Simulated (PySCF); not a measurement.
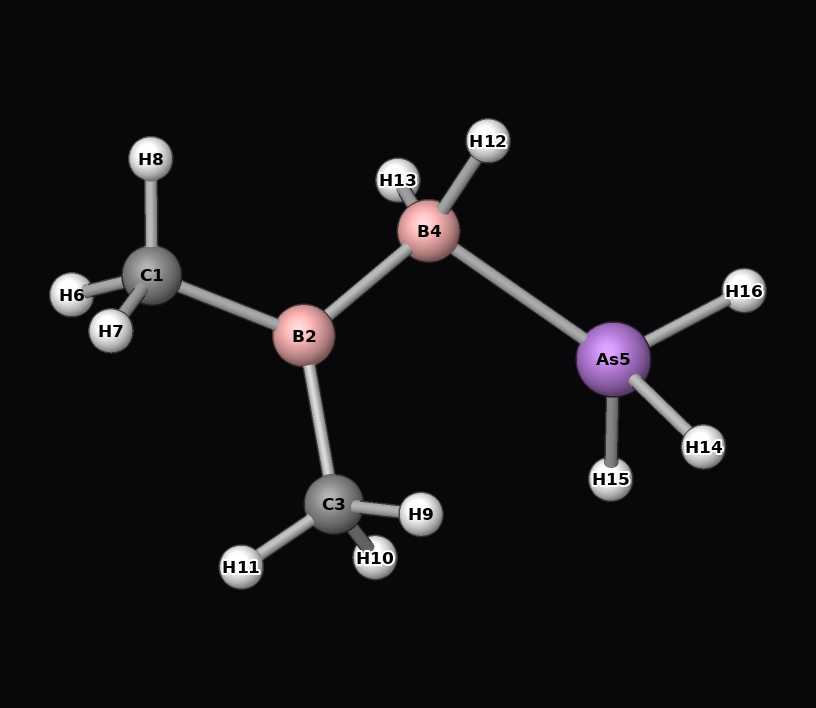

The questions are on Hirshfeld charges. The geometry was computed by an optimisation with GFN2-xTB. No frequency run is at hand to confirm it as a minimum. Level of theory: PBE0/pcSseg-1, gas phase (PySCF 2.14.0).

**Which atom carries the highest charge (most positive or least negative)?**

As5 (0.34 e).

**And the lowest?**

C1, C3 (−0.20 e).

List the Hirshfeld charges.

```
atom  value (e)
  C1      −0.20
  B2       0.14
  C3      −0.20
  B4      −0.13
 As5       0.34
  H6       0.05
  H7       0.03
  H8       0.03
  H9       0.04
 H10       0.03
 H11       0.03
 H12      −0.08
 H13      −0.08
 H14       0.00
 H15       0.00
 H16       0.00
```

The geometry is semi-empirical. Around As, B such bond lengths and angles can be off by a tenth of an ångström or more and by several degrees, and values that hang on the shape move with them.

Run time: the PBE0/pcSseg-1 NMR shielding run behind this (16 atoms in its input) took 37 s (wall time) on one thread of Arm Neoverse N1, with a peak memory of 0.84 GiB. The host was shared with other jobs, which can slow a run.
